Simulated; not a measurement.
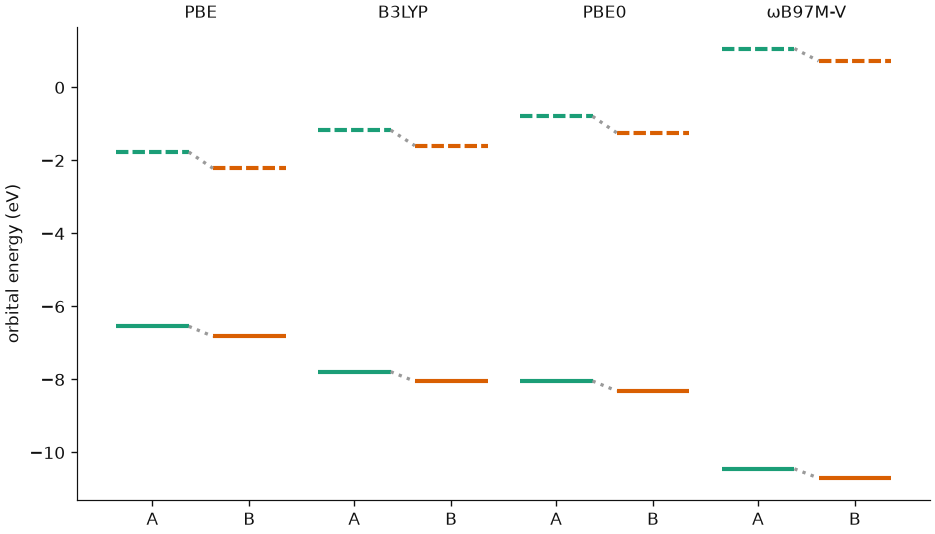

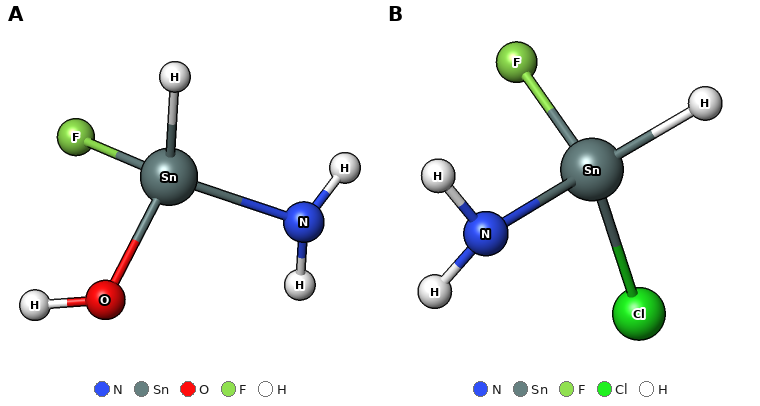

One change: A, SnNH₄OF (SMILES [NH2][Sn@H]([OH])[F]), becomes B, SnNH₃ClF (SMILES [NH2][Sn@H]([F])[Cl]). OH on Sn is replaced by Cl. HOMO (solid) and LUMO (dashed) computed in def2-TZVPP at PBE0-D4/def2-TZVP geometries, both minima by their frequencies, gas phase. Empty levels above zero depend strongly on the basis.

> What does the change do to HOMO and LUMO?

PBE: the HOMO falls by 0.27 eV, the LUMO falls by 0.45 eV, and the separation goes from 4.77 to 4.60 eV. B3LYP: the HOMO falls by 0.26 eV, the LUMO falls by 0.43 eV, and the separation goes from 6.62 to 6.45 eV. PBE0: the HOMO falls by 0.27 eV, the LUMO falls by 0.45 eV, and the separation goes from 7.25 to 7.07 eV. ωB97M-V: the HOMO falls by 0.25 eV, the LUMO falls by 0.34 eV, and the separation goes from 11.51 to 11.42 eV.

> Do the functionals agree on the effect?

They agree on the direction for both levels; the HOMO shift lies between −0.27 and −0.25 eV and the LUMO shift between −0.45 and −0.34 eV, while the separations themselves differ by up to 6.8 eV between functionals.

Note: core potentials past krypton; spin-orbit coupling is left out, and with Sn it can shift these values.
